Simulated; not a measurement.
BFH₂OS

Input file:

```
crystal:
  periodic: [false, false, false]
  atoms:
    - { symbol: F, position_ang: [-1.25268, -0.04733, -0.7205] }
    - { symbol: B, position_ang: [0.03933, 0.24859, -0.86137] }
    - { symbol: O, position_ang: [0.88296, 0.13839, 0.14388] }
    - { symbol: S, position_ang: [0.6031, -0.35118, 1.7194] }
    - { symbol: H, position_ang: [0.44259, 0.61368, -1.89519] }
    - { symbol: H, position_ang: [1.8472, 0.2728, 0.32351] }
basis:
  gaussian: { orbitals: def2-SVP }
hamiltonian:
  xc: pbe0
  dispersion: d4
relax:
  f_tol: 0.02
  max_steps: 50
output:
  orbitals: {}
```

Run with:

```sh
dft run input.yaml --threads 1 --pin off --max-ram 2048MiB --backend cpu --events-out ev --progress --plain --runs-dir out
```

The fields are those of the relaxed geometry.

The calculation used RKS PBE0-D4/def2-SVP.

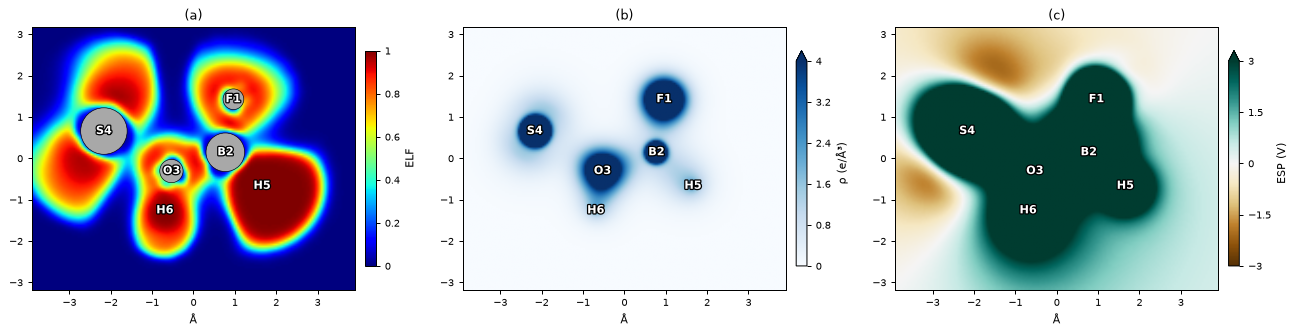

Figure 1. (a) electron localisation function; (b) electron density; (c) molecular electrostatic potential on the molecular plane. Grey discs cover the atomic cores in the ELF map.

Q: Read the bonding off the picture.

A: Atoms in the plane: F, B, O, S and H.
B–F (1.30 Å): ρ is about 2.4 e/Å³ halfway; the ELF peaks at about 0.90 between the atoms, as expected for a polar covalent bond.
B–O (1.38 Å): ρ at the midpoint is about 2 e/Å³; the ELF peaks at about 0.90 between the atoms: a shared but strongly polarised pair.
S–O (1.90 Å): ρ is about 0.69 e/Å³ halfway; the ELF peaks at about 0.90 in the valence shell of O, 0.6 Å from its nucleus, and is about 0.50 at the midpoint.
O–H (0.97 Å): ρ at the midpoint is about 3.8 e/Å³; the ELF climbs to about 1 towards the hydrogen, as it does in any bond to H; a covalent bond by its length.
B–H (1.20 Å): ρ is about 1.3 e/Å³ halfway; the ELF climbs to about 1 towards the hydrogen; an ordinary covalent bond to hydrogen.
The ELF also peaks beside S4 and F1, away from the bonds: lone-pair regions.
In this plane, outside the dense part of the molecule, the potential is most negative (−2.1 V) near S4.

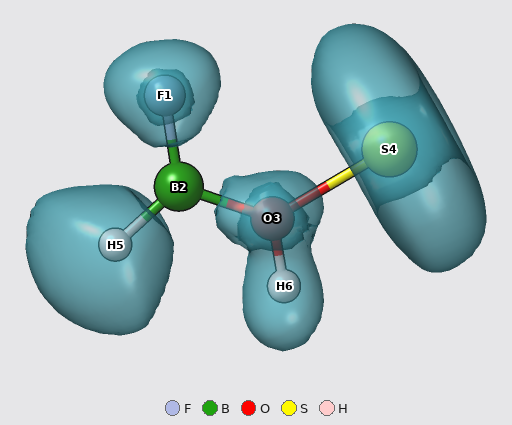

Figure 2. Isosurface of the electron localisation function at 0.75 (cyan), seen at a tilt. Only the valence region is drawn (cores and ρ < 0.01 e/Å³ removed).

Q: Where are the electrons localised?

A: At this value the surface marks out one region around a hydrogen nucleus, one region on F in which the atom's valence shell and bonds are merged, one region wrapped around S (its lone pairs, merged into a ring or cap) and one joined region spread over several atoms (H, O), in which their bonds and any lone pairs are merged.

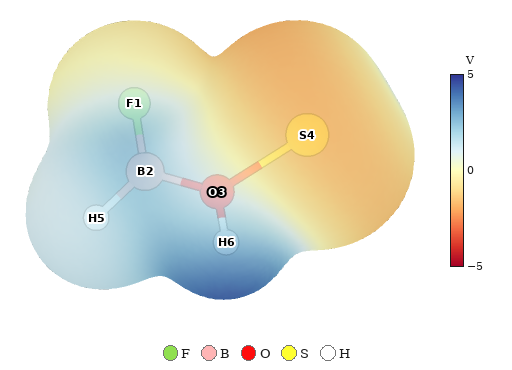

Figure 3. The molecular electrostatic potential painted on the density surface at 0.002 e/bohr³, seen at a tilt; red is negative and blue positive.

Q: Which sites attract a positive test charge, and which a negative one?

A: A positive charge is drawn to the negative regions and a negative charge to the positive ones. The most negative region (about −1.8 V, or −42 kcal/mol for a unit charge) lies over S4, the most positive (about +4.2 V, or +97 kcal/mol for a unit charge) over H6.

Timing: the PBE0-D4/def2-SVP relaxation behind this (6 atoms in its input) took 22 s (wall time) on one thread of Intel Xeon at 2.7 GHz, with a peak memory of 0.17 GiB. The host was shared, so the time is rough. The program was a development build.
